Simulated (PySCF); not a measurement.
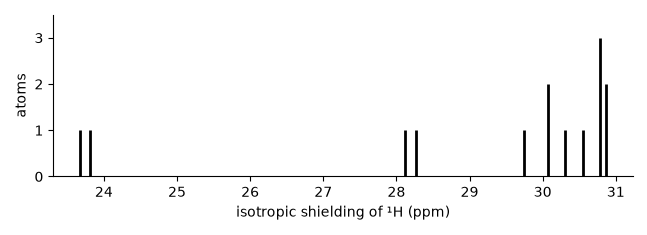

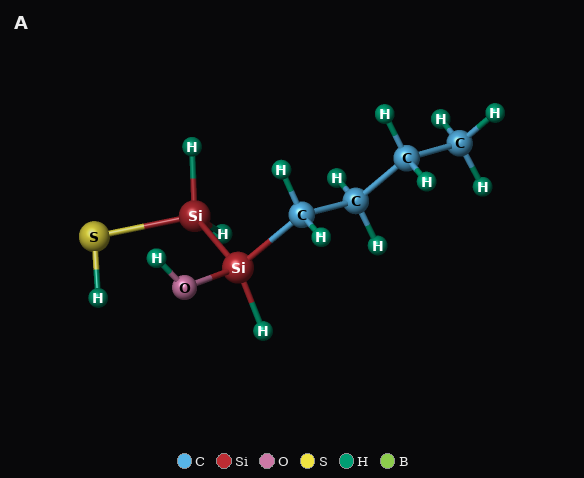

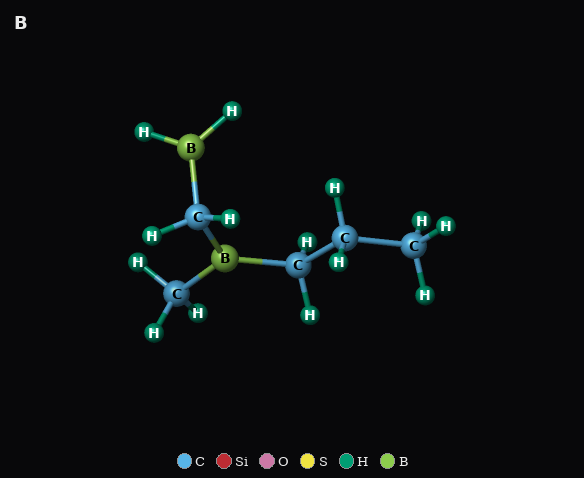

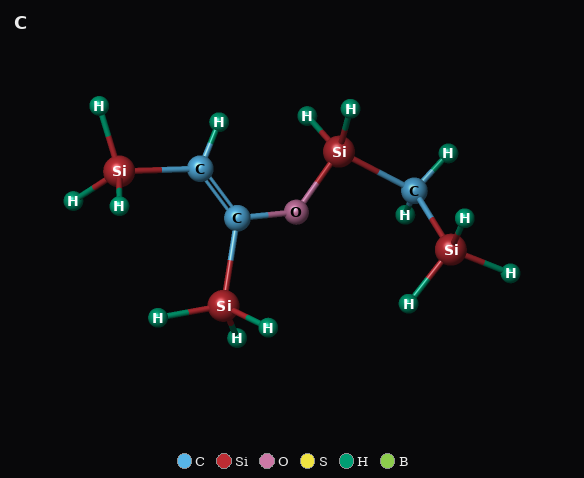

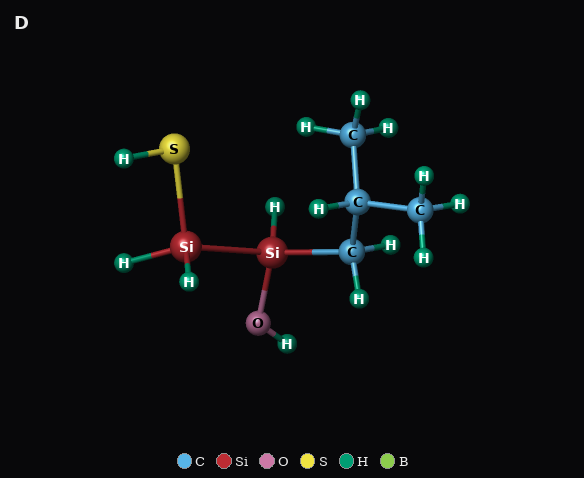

The sticks are computed shieldings of one of the molecules, for one fixed geometry (GFN2-xTB) with near-equal lines merged to their mean. Low shielding means a high chemical shift. Method: GIAO PBE0/pcSseg-1 NMR shielding, non-relativistic, gas phase (PySCF 2.14.0).

Question: Match the spectrum to a structure.

Answer: B, `BCB(C)CCC`. Its 14 H atoms give lines at 23.67, 23.82, 28.11, 28.27, 29.75, 30.07 (2 atoms), 30.31, 30.55, 30.78 (3 atoms), 30.87 (2 atoms) ppm.

The geometry is semi-empirical. Around B, Si such bond lengths and angles can be off by a tenth of an ångström or more and by several degrees, and values that hang on the shape move with them.

Time and hardware: 4 timed runs behind this (PBE0/pcSseg-1 NMR shielding; inputs of 21 to 22 atoms) took 66 s to 1.7 min of wall time each, on one thread of Arm Neoverse N1. The hosts were shared with other jobs.
